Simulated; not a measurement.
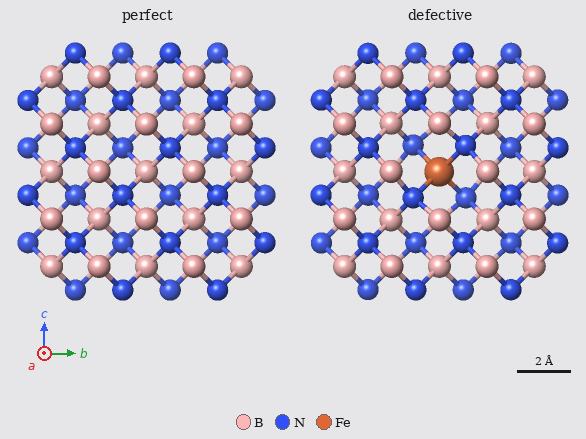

Left: perfect BN. Right: the same region with one point defect, after relaxing the atoms in a supercell of 64 sites. The picture is a ball-and-stick view of the atoms within 5.4 Å of one point, in a slice 5.0 Å thick across the line of sight, seen along the a axis.

Theory: DFT, PBEsol, PAW, plane waves. Settings: plane-wave cutoff 420 eV; k-point mesh 1 × 1 × 1; mesh shifted by (0.25, 0.25, 0.25); no spin polarisation. Fermi-Dirac smearing of 0.01 eV. A uniform background neutralises the charged cell. The axes drawn are those of the host's conventional cell.

Question: Which defect is it?

Answer: A boron atom is replaced by iron.

The charge state of the cell is +1.

Question: How does the lattice respond?

Answer: In the host the B atom has 4 N at 1.56 Å; the Fe atom ends with 4 N at 1.73 to 1.74 Å. Of the host's atoms, a nitrogen atom moves furthest from its site, by 0.18 Å.

Limits of the set-up: the periodic images lie only 7.2 Å apart, so the values are limited by the cell's size; an element that often carries a moment was run without spin polarisation; the cell is charged, on a uniform background, and energies carry no finite-size correction.

The PBEsol relaxation behind this (64 atoms in its input) took 12 s of wall time on 7 threads of Arm Neoverse V2. Command: `dft run in.yaml --threads 7 --pin off --max-ram 13300MiB --runs-dir r --events-out ev --progress --plain`. The machine was shared with other jobs. The program was a development build.
